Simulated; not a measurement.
## Run report: AlH$_{4}$Cl, molecular dynamics (part 1 of 3)

- system: AlH$_{4}$Cl
- method: RKS PBE0-D4/6-31G*

It belongs to a series of runs on one base structure; here: dynamics from the highest image of the converged band. Figures and captions count atoms from 1; the log counts them from 0 in places.

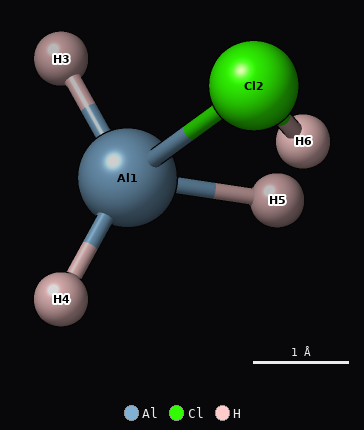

**Figure 1.** The input geometry (ball-and-stick view, seen at an oblique angle; atoms are numbered from 1 in the order of the input). Sticks mark near contacts.

### The input
```yaml
crystal:
  periodic: [false, false, false]
  atoms:
    - { symbol: Al, position_ang: [0.018506, -0.375541, -0.139585] }
    - { symbol: Cl, position_ang: [0.013192, -0.013182, 2.35222] }
    - { symbol: H, position_ang: [1.424357, 0.177924, -0.615298] }
    - { symbol: H, position_ang: [-1.416811, 0.101152, -0.610531] }
    - { symbol: H, position_ang: [0.06036, -1.914212, 0.479174] }
    - { symbol: H, position_ang: [0.044295, -1.241739, 1.69902] }
basis:
  gaussian: { orbitals: "6-31G*" }
hamiltonian:
  xc: pbe0
  dispersion: d4
md:
  timestep: 0.5
  n_steps: 200
  ensemble: nve
  temperature: 100.0
  initial_velocities: maxwell_boltzmann
  seed: 5601
```

Hardware: 1 thread of AMD EPYC (Zen 3), 32 GiB of memory available, shared host.

Run as:
```bash
dft run input.yaml --threads 1 --pin off --max-ram 2048MiB --backend cpu --events-out ev --progress --plain --runs-dir out
```

### The program's output
```
Engine: dft, x86_64-unknown-linux-gnu
Functional definition: PBE0
  parameter a = 0.25
  parameter kappa = 0.804
  parameter beta = 0.06672455060314922
  exchange = (1 - a)*pbe_x(kappa = kappa, mu = beta*pi^2/3) + a*exact_x
  correlation = pbe_c(beta = beta)
494 factors; integrals over basis functions are off by at most 5.8e-4 eV
mean field evaluation 1: about -19175.1329 eV, gradient 9.2e0 eV
mean field evaluation 2: about -19175.4022 eV, gradient 4.0e0 eV
mean field evaluation 4: about -19175.4502 eV, gradient 1.9e-1 eV
mean field evaluation 8: about -19175.4588 eV, gradient 1.2e-3 eV
mean field -19175.45877404 eV, -704.6851123532 hartree, gradient 3.4e-5 eV, S^2 0.000000; 0 other end points of the search recorded, 0 dependent functions left out
the calculation of the forces begins
reference -19175.45880483 eV, -704.6851134846 hartree; 17, 17 occupied and 29, 29 virtual orbitals, 494 factors
md step     0: t =     0.00 fs  T =   100.0 K  F+E_penalty+E_count = -19175.53148739 eV  E_kin = 0.051704 eV  conserved = -19175.47978339 eV  (21 SCF iters)
these checks for a lower state are left out or cut short: starts, cluster_reference, orbital_swaps, neighbouring_geometries, increment
494 factors; integrals over basis functions are off by at most 5.9e-4 eV
mean field evaluation 16: about -19175.4584 eV, gradient 4.3e-4 eV
mean field -19175.45844095 eV, -704.6851001124 hartree, gradient 5.6e-6 eV, S^2 0.000000; 0 other end points of the search recorded, 0 dependent functions left out
the calculation of the forces begins
reference -19175.45847176 eV, -704.6851012444 hartree; 17, 17 occupied and 29, 29 virtual orbitals, 494 factors
md step     1: t =     0.50 fs  T =    99.3 K  F+E_penalty+E_count = -19175.53111308 eV  E_kin = 0.051334 eV  conserved = -19175.47977923 eV  (21 SCF iters)
[... from here on the SCF iterations and repeated set-up lines of each step are left out, up to the last step ...]
md step     2: t =     1.00 fs  T =    97.2 K  F+E_penalty+E_count = -19175.53003703 eV  E_kin = 0.050266 eV  conserved = -19175.47977071 eV  (21 SCF iters)
md step     3: t =     1.50 fs  T =    94.1 K  F+E_penalty+E_count = -19175.52839179 eV  E_kin = 0.048633 eV  conserved = -19175.47975862 eV  (21 SCF iters)
md step     4: t =     2.00 fs  T =    90.2 K  F+E_penalty+E_count = -19175.52636728 eV  E_kin = 0.046623 eV  conserved = -19175.47974423 eV  (21 SCF iters)
md step     5: t =     2.50 fs  T =    86.0 K  F+E_penalty+E_count = -19175.52419072 eV  E_kin = 0.044462 eV  conserved = -19175.47972899 eV  (21 SCF iters)
md step     6: t =     3.00 fs  T =    82.0 K  F+E_penalty+E_count = -19175.52210314 eV  E_kin = 0.042389 eV  conserved = -19175.47971449 eV  (21 SCF iters)
md step     7: t =     3.50 fs  T =    78.6 K  F+E_penalty+E_count = -19175.52033437 eV  E_kin = 0.040632 eV  conserved = -19175.47970240 eV  (21 SCF iters)
md step     8: t =     4.00 fs  T =    76.2 K  F+E_penalty+E_count = -19175.51907809 eV  E_kin = 0.039384 eV  conserved = -19175.47969386 eV  (21 SCF iters)
md step     9: t =     4.50 fs  T =    75.0 K  F+E_penalty+E_count = -19175.51847069 eV  E_kin = 0.038781 eV  conserved = -19175.47969016 eV  (21 SCF iters)
md step    10: t =     5.00 fs  T =    75.2 K  F+E_penalty+E_count = -19175.51857342 eV  E_kin = 0.038881 eV  conserved = -19175.47969199 eV  (21 SCF iters)
md step    11: t =     5.50 fs  T =    76.7 K  F+E_penalty+E_count = -19175.51936189 eV  E_kin = 0.039662 eV  conserved = -19175.47969955 eV  (21 SCF iters)
md step    12: t =     6.00 fs  T =    79.3 K  F+E_penalty+E_count = -19175.52072404 eV  E_kin = 0.041012 eV  conserved = -19175.47971233 eV  (21 SCF iters)
md step    13: t =     6.50 fs  T =    82.7 K  F+E_penalty+E_count = -19175.52246907 eV  E_kin = 0.042740 eV  conserved = -19175.47972907 eV  (21 SCF iters)
md step    14: t =     7.00 fs  T =    86.3 K  F+E_penalty+E_count = -19175.52434887 eV  E_kin = 0.044601 eV  conserved = -19175.47974762 eV  (21 SCF iters)
md step    15: t =     7.50 fs  T =    89.6 K  F+E_penalty+E_count = -19175.52609242 eV  E_kin = 0.046327 eV  conserved = -19175.47976503 eV  (21 SCF iters)
md step    16: t =     8.00 fs  T =    92.2 K  F+E_penalty+E_count = -19175.52745205 eV  E_kin = 0.047674 eV  conserved = -19175.47977837 eV  (21 SCF iters)
md step    17: t =     8.50 fs  T =    93.7 K  F+E_penalty+E_count = -19175.52825291 eV  E_kin = 0.048469 eV  conserved = -19175.47978375 eV  (21 SCF iters)
md step    18: t =     9.00 fs  T =    94.1 K  F+E_penalty+E_count = -19175.52844210 eV  E_kin = 0.048663 eV  conserved = -19175.47977948 eV  (21 SCF iters)
md step    19: t =     9.50 fs  T =    93.5 K  F+E_penalty+E_count = -19175.52811613 eV  E_kin = 0.048351 eV  conserved = -19175.47976552 eV  (22 SCF iters)
md step    20: t =    10.00 fs  T =    92.4 K  F+E_penalty+E_count = -19175.52751846 eV  E_kin = 0.047774 eV  conserved = -19175.47974440 eV  (21 SCF iters)
md step    21: t =    10.50 fs  T =    91.4 K  F+E_penalty+E_count = -19175.52699747 eV  E_kin = 0.047276 eV  conserved = -19175.47972129 eV  (21 SCF iters)
md step    22: t =    11.00 fs  T =    91.3 K  F+E_penalty+E_count = -19175.52692742 eV  E_kin = 0.047225 eV  conserved = -19175.47970209 eV  (21 SCF iters)
md step    23: t =    11.50 fs  T =    92.7 K  F+E_penalty+E_count = -19175.52761386 eV  E_kin = 0.047921 eV  conserved = -19175.47969245 eV  (21 SCF iters)
md step    24: t =    12.00 fs  T =    95.8 K  F+E_penalty+E_count = -19175.52920974 eV  E_kin = 0.049515 eV  conserved = -19175.47969518 eV  (21 SCF iters)
md step    25: t =    12.50 fs  T =   100.5 K  F+E_penalty+E_count = -19175.53167394 eV  E_kin = 0.051965 eV  conserved = -19175.47970927 eV  (21 SCF iters)
md step    26: t =    13.00 fs  T =   106.5 K  F+E_penalty+E_count = -19175.53478816 eV  E_kin = 0.055058 eV  conserved = -19175.47973036 eV  (21 SCF iters)
md step    27: t =    13.50 fs  T =   113.1 K  F+E_penalty+E_count = -19175.53822620 eV  E_kin = 0.058474 eV  conserved = -19175.47975195 eV  (21 SCF iters)
md step    28: t =    14.00 fs  T =   119.7 K  F+E_penalty+E_count = -19175.54165277 eV  E_kin = 0.061885 eV  conserved = -19175.47976823 eV  (21 SCF iters)
md step    29: t =    14.50 fs  T =   125.8 K  F+E_penalty+E_count = -19175.54481611 eV  E_kin = 0.065041 eV  conserved = -19175.47977531 eV  (21 SCF iters)
md step    30: t =    15.00 fs  T =   131.2 K  F+E_penalty+E_count = -19175.54760895 eV  E_kin = 0.067837 eV  conserved = -19175.47977231 eV  (21 SCF iters)
md step    31: t =    15.50 fs  T =   136.0 K  F+E_penalty+E_count = -19175.55008295 eV  E_kin = 0.070322 eV  conserved = -19175.47976110 eV  (21 SCF iters)
md step    32: t =    16.00 fs  T =   140.6 K  F+E_penalty+E_count = -19175.55241994 eV  E_kin = 0.072674 eV  conserved = -19175.47974545 eV  (21 SCF iters)
md step    33: t =    16.50 fs  T =   145.3 K  F+E_penalty+E_count = -19175.55487288 eV  E_kin = 0.075143 eV  conserved = -19175.47972976 eV  (21 SCF iters)
md step    34: t =    17.00 fs  T =   150.8 K  F+E_penalty+E_count = -19175.55769491 eV  E_kin = 0.077977 eV  conserved = -19175.47971835 eV  (21 SCF iters)
md step    35: t =    17.50 fs  T =   157.4 K  F+E_penalty+E_count = -19175.56107133 eV  E_kin = 0.081357 eV  conserved = -19175.47971441 eV  (21 SCF iters)
md step    36: t =    18.00 fs  T =   165.1 K  F+E_penalty+E_count = -19175.56506787 eV  E_kin = 0.085348 eV  conserved = -19175.47971967 eV  (21 SCF iters)
md step    37: t =    18.50 fs  T =   173.8 K  F+E_penalty+E_count = -19175.56960245 eV  E_kin = 0.089868 eV  conserved = -19175.47973416 eV  (21 SCF iters)
md step    38: t =    19.00 fs  T =   183.1 K  F+E_penalty+E_count = -19175.57444568 eV  E_kin = 0.094690 eV  conserved = -19175.47975594 eV  (21 SCF iters)
md step    39: t =    19.50 fs  T =   192.4 K  F+E_penalty+E_count = -19175.57925320 eV  E_kin = 0.099472 eV  conserved = -19175.47978104 eV  (21 SCF iters)
md step    40: t =    20.00 fs  T =   200.8 K  F+E_penalty+E_count = -19175.58362990 eV  E_kin = 0.103826 eV  conserved = -19175.47980376 eV  (22 SCF iters)
md step    41: t =    20.50 fs  T =   207.7 K  F+E_penalty+E_count = -19175.58722075 eV  E_kin = 0.107403 eV  conserved = -19175.47981764 eV  (21 SCF iters)
md step    42: t =    21.00 fs  T =   212.7 K  F+E_penalty+E_count = -19175.58981292 eV  E_kin = 0.109996 eV  conserved = -19175.47981690 eV  (23 SCF iters)
md step    43: t =    21.50 fs  T =   215.9 K  F+E_penalty+E_count = -19175.59142409 eV  E_kin = 0.111626 eV  conserved = -19175.47979857 eV  (23 SCF iters)
md step    44: t =    22.00 fs  T =   217.7 K  F+E_penalty+E_count = -19175.59234308 eV  E_kin = 0.112578 eV  conserved = -19175.47976495 eV  (21 SCF iters)
md step    45: t =    22.50 fs  T =   219.3 K  F+E_penalty+E_count = -19175.59309130 eV  E_kin = 0.113367 eV  conserved = -19175.47972431 eV  (21 SCF iters)
md step    46: t =    23.00 fs  T =   221.7 K  F+E_penalty+E_count = -19175.59429560 eV  E_kin = 0.114607 eV  conserved = -19175.47968876 eV  (21 SCF iters)
md step    47: t =    23.50 fs  T =   226.0 K  F+E_penalty+E_count = -19175.59650029 eV  E_kin = 0.116830 eV  conserved = -19175.47967077 eV  (21 SCF iters)
md step    48: t =    24.00 fs  T =   232.7 K  F+E_penalty+E_count = -19175.59997884 eV  E_kin = 0.120301 eV  conserved = -19175.47967785 eV  (21 SCF iters)
md step    49: t =    24.50 fs  T =   241.6 K  F+E_penalty+E_count = -19175.60462215 eV  E_kin = 0.124913 eV  conserved = -19175.47970910 eV  (20 SCF iters)
md step    50: t =    25.00 fs  T =   251.8 K  F+E_penalty+E_count = -19175.60995508 eV  E_kin = 0.130200 eV  conserved = -19175.47975534 eV  (22 SCF iters)
md step    51: t =    25.50 fs  T =   262.0 K  F+E_penalty+E_count = -19175.61527876 eV  E_kin = 0.135476 eV  conserved = -19175.47980239 eV  (22 SCF iters)
md step    52: t =    26.00 fs  T =   270.9 K  F+E_penalty+E_count = -19175.61988543 eV  E_kin = 0.140048 eV  conserved = -19175.47983742 eV  (22 SCF iters)
md step    53: t =    26.50 fs  T =   277.4 K  F+E_penalty+E_count = -19175.62326124 eV  E_kin = 0.143409 eV  conserved = -19175.47985182 eV  (22 SCF iters)
md step    54: t =    27.00 fs  T =   281.2 K  F+E_penalty+E_count = -19175.62521542 eV  E_kin = 0.145371 eV  conserved = -19175.47984416 eV  (22 SCF iters)
md step    55: t =    27.50 fs  T =   282.5 K  F+E_penalty+E_count = -19175.62590269 eV  E_kin = 0.146084 eV  conserved = -19175.47981916 eV  (23 SCF iters)
md step    56: t =    28.00 fs  T =   282.3 K  F+E_penalty+E_count = -19175.62575116 eV  E_kin = 0.145966 eV  conserved = -19175.47978505 eV  (22 SCF iters)
md step    57: t =    28.50 fs  T =   281.6 K  F+E_penalty+E_count = -19175.62533175 eV  E_kin = 0.145581 eV  conserved = -19175.47975109 eV  (22 SCF iters)
md step    58: t =    29.00 fs  T =   281.4 K  F+E_penalty+E_count = -19175.62521383 eV  E_kin = 0.145485 eV  conserved = -19175.47972900 eV  (20 SCF iters)
md step    59: t =    29.50 fs  T =   282.6 K  F+E_penalty+E_count = -19175.62582005 eV  E_kin = 0.146103 eV  conserved = -19175.47971671 eV  (20 SCF iters)
md step    60: t =    30.00 fs  T =   285.5 K  F+E_penalty+E_count = -19175.62736025 eV  E_kin = 0.147640 eV  conserved = -19175.47971996 eV  (20 SCF iters)
md step    61: t =    30.50 fs  T =   290.2 K  F+E_penalty+E_count = -19175.62978365 eV  E_kin = 0.150047 eV  conserved = -19175.47973704 eV  (22 SCF iters)
md step    62: t =    31.00 fs  T =   296.0 K  F+E_penalty+E_count = -19175.63280908 eV  E_kin = 0.153046 eV  conserved = -19175.47976285 eV  (22 SCF iters)
md step    63: t =    31.50 fs  T =   302.1 K  F+E_penalty+E_count = -19175.63600729 eV  E_kin = 0.156218 eV  conserved = -19175.47978970 eV  (22 SCF iters)
md step    64: t =    32.00 fs  T =   307.7 K  F+E_penalty+E_count = -19175.63892472 eV  E_kin = 0.159116 eV  conserved = -19175.47980886 eV  (22 SCF iters)
md step    65: t =    32.50 fs  T =   312.2 K  F+E_penalty+E_count = -19175.64122182 eV  E_kin = 0.161409 eV  conserved = -19175.47981316 eV  (22 SCF iters)
md step    66: t =    33.00 fs  T =   315.2 K  F+E_penalty+E_count = -19175.64278621 eV  E_kin = 0.162987 eV  conserved = -19175.47979967 eV  (22 SCF iters)
md step    67: t =    33.50 fs  T =   317.2 K  F+E_penalty+E_count = -19175.64377771 eV  E_kin = 0.164005 eV  conserved = -19175.47977234 eV  (22 SCF iters)
md step    68: t =    34.00 fs  T =   318.8 K  F+E_penalty+E_count = -19175.64457222 eV  E_kin = 0.164831 eV  conserved = -19175.47974117 eV  (22 SCF iters)
md step    69: t =    34.50 fs  T =   320.8 K  F+E_penalty+E_count = -19175.64561013 eV  E_kin = 0.165891 eV  conserved = -19175.47971937 eV  (22 SCF iters)
md step    70: t =    35.00 fs  T =   323.9 K  F+E_penalty+E_count = -19175.64719799 eV  E_kin = 0.167480 eV  conserved = -19175.47971801 eV  (22 SCF iters)
md step    71: t =    35.50 fs  T =   328.0 K  F+E_penalty+E_count = -19175.64934517 eV  E_kin = 0.169605 eV  conserved = -19175.47974030 eV  (22 SCF iters)
md step    72: t =    36.00 fs  T =   332.5 K  F+E_penalty+E_count = -19175.65171521 eV  E_kin = 0.171935 eV  conserved = -19175.47978006 eV  (22 SCF iters)
md step    73: t =    36.50 fs  T =   336.3 K  F+E_penalty+E_count = -19175.65371951 eV  E_kin = 0.173895 eV  conserved = -19175.47982408 eV  (21 SCF iters)
md step    74: t =    37.00 fs  T =   338.2 K  F+E_penalty+E_count = -19175.65471723 eV  E_kin = 0.174860 eV  conserved = -19175.47985758 eV  (22 SCF iters)
md step    75: t =    37.50 fs  T =   337.2 K  F+E_penalty+E_count = -19175.65423845 eV  E_kin = 0.174368 eV  conserved = -19175.47987016 eV  (22 SCF iters)
md step    76: t =    38.00 fs  T =   333.2 K  F+E_penalty+E_count = -19175.65214368 eV  E_kin = 0.172285 eV  conserved = -19175.47985823 eV  (22 SCF iters)
md step    77: t =    38.50 fs  T =   326.6 K  F+E_penalty+E_count = -19175.64867276 eV  E_kin = 0.168847 eV  conserved = -19175.47982613 eV  (22 SCF iters)
md step    78: t =    39.00 fs  T =   318.3 K  F+E_penalty+E_count = -19175.64437790 eV  E_kin = 0.164595 eV  conserved = -19175.47978301 eV  (22 SCF iters)
md step    79: t =    39.50 fs  T =   309.9 K  F+E_penalty+E_count = -19175.63997898 eV  E_kin = 0.160239 eV  conserved = -19175.47973991 eV  (20 SCF iters)
md step    80: t =    40.00 fs  T =   302.6 K  F+E_penalty+E_count = -19175.63618824 eV  E_kin = 0.156481 eV  conserved = -19175.47970680 eV  (20 SCF iters)
md step    81: t =    40.50 fs  T =   297.6 K  F+E_penalty+E_count = -19175.63354928 eV  E_kin = 0.153858 eV  conserved = -19175.47969080 eV  (20 SCF iters)
md step    82: t =    41.00 fs  T =   295.2 K  F+E_penalty+E_count = -19175.63232176 eV  E_kin = 0.152627 eV  conserved = -19175.47969521 eV  (21 SCF iters)
md step    83: t =    41.50 fs  T =   295.4 K  F+E_penalty+E_count = -19175.63242915 eV  E_kin = 0.152710 eV  conserved = -19175.47971893 eV  (20 SCF iters)
md step    84: t =    42.00 fs  T =   297.3 K  F+E_penalty+E_count = -19175.63347455 eV  E_kin = 0.153720 eV  conserved = -19175.47975410 eV  (21 SCF iters)
md step    85: t =    42.50 fs  T =   299.9 K  F+E_penalty+E_count = -19175.63483702 eV  E_kin = 0.155040 eV  conserved = -19175.47979726 eV  (21 SCF iters)
md step    86: t =    43.00 fs  T =   301.6 K  F+E_penalty+E_count = -19175.63579752 eV  E_kin = 0.155963 eV  conserved = -19175.47983490 eV  (21 SCF iters)
md step    87: t =    43.50 fs  T =   301.5 K  F+E_penalty+E_count = -19175.63572271 eV  E_kin = 0.155866 eV  conserved = -19175.47985673 eV  (21 SCF iters)
md step    88: t =    44.00 fs  T =   298.6 K  F+E_penalty+E_count = -19175.63422658 eV  E_kin = 0.154371 eV  conserved = -19175.47985577 eV  (21 SCF iters)
md step    89: t =    44.50 fs  T =   292.9 K  F+E_penalty+E_count = -19175.63127862 eV  E_kin = 0.151447 eV  conserved = -19175.47983205 eV  (21 SCF iters)
md step    90: t =    45.00 fs  T =   285.1 K  F+E_penalty+E_count = -19175.62720778 eV  E_kin = 0.147415 eV  conserved = -19175.47979286 eV  (20 SCF iters)
md step    91: t =    45.50 fs  T =   276.3 K  F+E_penalty+E_count = -19175.62258755 eV  E_kin = 0.142836 eV  conserved = -19175.47975188 eV  (20 SCF iters)
```

Time and hardware: the PBE0-D4/6-31G* dynamics run behind this (6 atoms in its input) took 4.4 min (wall time) on one thread of AMD EPYC 7R43 (Zen 3). The machine was shared with other jobs. The program was a development build.
